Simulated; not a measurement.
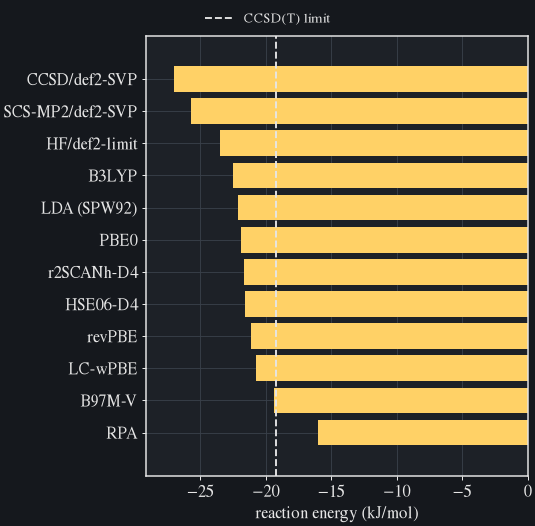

Electronic reaction energy of SnH₂OBrCl ([OH][SnH]([Cl])[Br]) + BH₂S₂Br (SB(S)Br) → SnH₂OBr₂ ([OH][SnH]([Br])[Br]) + BH₂S₂Cl (SB(S)Cl) (SMILES in brackets) at several levels (functionals in def2-TZVPP unless a basis is named), isolated molecules at PBE0-D4 triple-zeta geometries, minima by their frequencies, no zero-point or thermal terms. The line is frozen-core CCSD(T) at the basis limit (MP2 extrapolated from triple and quadruple zeta, plus CCSD(T) less MP2 in a smaller set). RPA holds a correlation term that converges slowly with the basis, so part of the distance to the limit is basis error. No dispersion term is added to B3LYP, PBE0, revPBE and LC-wPBE. The distance of CCSD/def2-SVP and SCS-MP2/def2-SVP to the limit includes basis error. Core potentials past Kr.

> Which level comes closest to the line (CCSD(T) limit), and which misses most?

Closest B97M-V (−19.4 kJ/mol), against −19.2 kJ/mol; farthest CCSD/def2-SVP (−27.0 kJ/mol).

> What do zero-point energy and temperature add?

Zero-point change 0.3 kJ/mol; at 298.15 K and 1 bar the CCSD(T) limit plus thermal terms gives an enthalpy of reaction of −18.8 and a free energy of −18.8 kJ/mol (harmonic PBE0-D4 modes, ideal gas).

Note: no scalar relativity up to krypton; outer-core shells are correlated without core-valence functions, which makes the correlated values less sure; spin-orbit coupling is left out, and with Sn it can shift these values.
